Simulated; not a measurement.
# Atomic motion in the optical modes of Y₂CF₂

A single layer of Y₂CF₂ with a hexagonal cell, 5.0 Å from its lowest to its highest nuclei, with a = 3.534 Å in the plane. The arrows show how the atoms move in one of the vibrations at the zone centre; half a period later all arrows turn round. Modes computed with PBEsol by linear response (a plane-wave cutoff of 420 eV and 12 × 12 × 1 k-points).

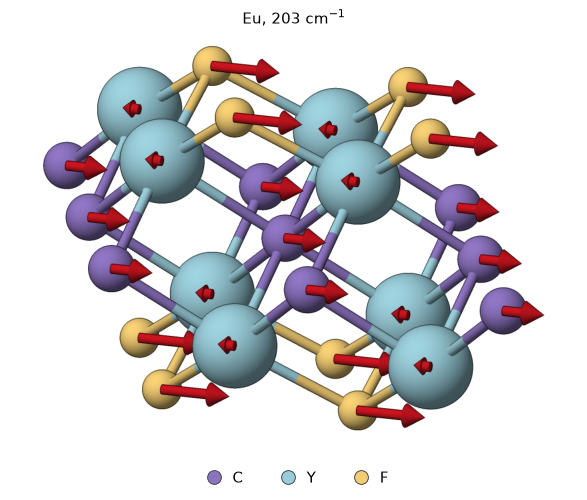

The Eu mode at 203 cm⁻¹ is twofold, so the motion can also point elsewhere; in it F has 70 % of the kinetic energy. It absorbs infrared light.

The run (DFPT phonons and Raman tensors, PBEsol, Y2CF2, 5 atoms, k-mesh 12×12×1, cutoff 420 eV) took 18 min on 8 threads of Arm Neoverse N1, shared host.
